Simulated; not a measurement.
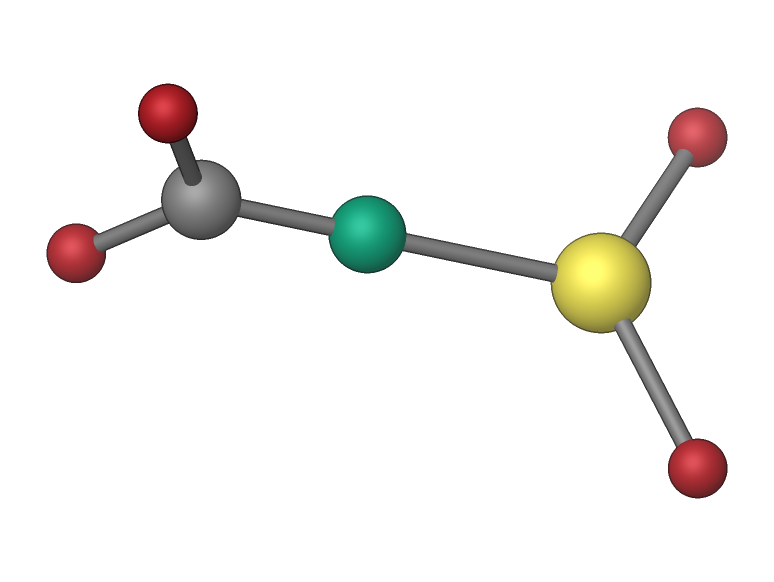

Figure made from data computed with an electronic-structure code.

A ball-and-stick model of a molecule. Colours: carbon grey, nitrogen teal, aluminium yellow, hydrogen red.

Q: What is the molecular formula?

A: CH₄AlN, 7 atoms: 1 carbon, 4 hydrogen, 1 aluminium and 1 nitrogen.

Q: How many atoms are distinct by symmetry?

A: 5: 1 C, 1 N, 1 Al, 2 H, 2 H.

Q: Give the symmetry (Schoenflies symbol).

A: C2v.

Q: How many bonds of each kind are drawn?

A: 2 Al–H, 2 C–H, 1 C–N, 1 Al–N. Sticks follow a distance rule.

Run time: a run of the PBE0-D4/def2-TZVP calculation behind this (7 atoms in its input) took 12 s on 2 threads of Arm Neoverse V2. The host was shared, so the time is rough. The program was a development build.
